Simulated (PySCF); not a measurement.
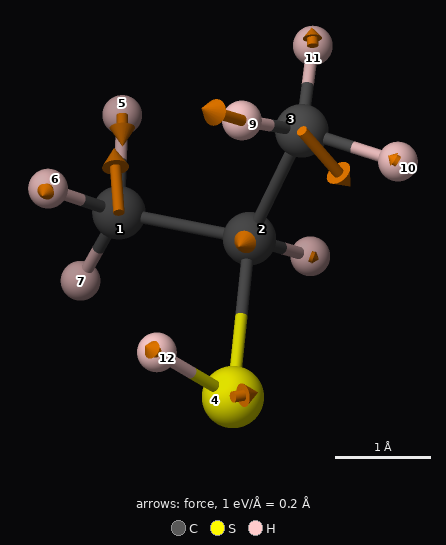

Starting geometry of C3H8S with the computed forces as orange arrows. A ball-and-stick model, seen from a free direction.

The start comes from MMFF94s. Its atoms were then displaced at random by about 0.03 Å.

Level of theory: PySCF, PBE0-D3(BJ)/def2-SVP geometry optimisation, gas phase. 

> Is this structure relaxed? If not, where do the atoms go?

It isn't relaxed: the largest force vector, on a C atom, is 5.00 eV/Å. The final displacements follow the starting forces only in part (cosine between the two patterns 0.62). A C atom moves most after the best rigid fit: 0.11 Å. By element the largest moves are C 0.11 Å, S 0.09 Å, H 0.06 Å. Some distances before and after: C–H 1.015 → 1.102 Å, C–H 1.186 → 1.102 Å, C–S 1.894 → 1.832 Å, C–C 1.566 → 1.520 Å. Among the angles between lasting bonds that change: H–C–H 99.1° → 107.5°, C–C–S 103.7° → 111.9°, H–C–H 113.2° → 107.6°. After 7 geometry steps the energy has fallen by 12.3 kcal/mol.

Time and hardware: the PBE0-D3(BJ)/def2-SVP geometry optimisation behind this (12 atoms in its input) needed 24 s of wall time on one thread of Arm Neoverse V1, with a peak memory of 0.4 GiB. The host was shared with other jobs.
